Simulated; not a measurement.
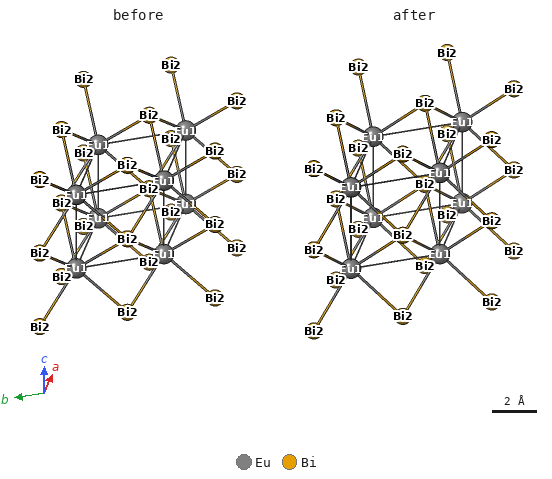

The structure of a crystal of EuBi (built on the WC type) (coarse preliminary run) before (left) and after (right) a relaxation, at one scale.

A ball-and-stick model of the cell of the calculation, seen from a free direction.

The calculation used DFT PBE, scalar-relativistic, plane waves, PAW. Set-up: plane-wave cutoff 420 eV; k-point mesh 6 × 6 × 6; occupations gaussian; smearing width 0.05 eV; collinear spin; cell and atoms relaxed; force threshold 0.03 eV/Å; at most 60 steps.

Summarise the run.

No atom moves by more than 0.005 Å relative to the cell. Cell: a = b 4.229 → 4.290 Å (+1.4 %), c 4.127 → 4.559 Å (+10.4 %). Volume +13.6 %. Among the contacts that change: Eu1–Bi2 3.197 → 3.366 Å. Bond angles that change, for instance: Bi2–Eu1–Bi2 80.4° → 85.3°, Eu1–Bi2–Eu1 80.4° → 85.3°, Bi2–Eu1–Bi2 82.8° → 79.2°. The space group stays P-6m2 (No. 187). The energy falls by 0.204 eV per cell of the calculation in 4 accepted moves (5 points after the start). All forces vanish by symmetry, so only the cell relaxes. Pressure: 6.53 GPa at the start and −0.14 GPa at the end. At 1 point the geometry stayed and the basis and grid were re-selected for the new cell (energy shift of 2.9 meV per cell of the calculation at most each time). The run took 38 s on 2 threads of Arm Neoverse V2, with other jobs on the host, peak memory 0.44 GiB.

Limits of the set-up: 4f states are treated without a Hubbard U.
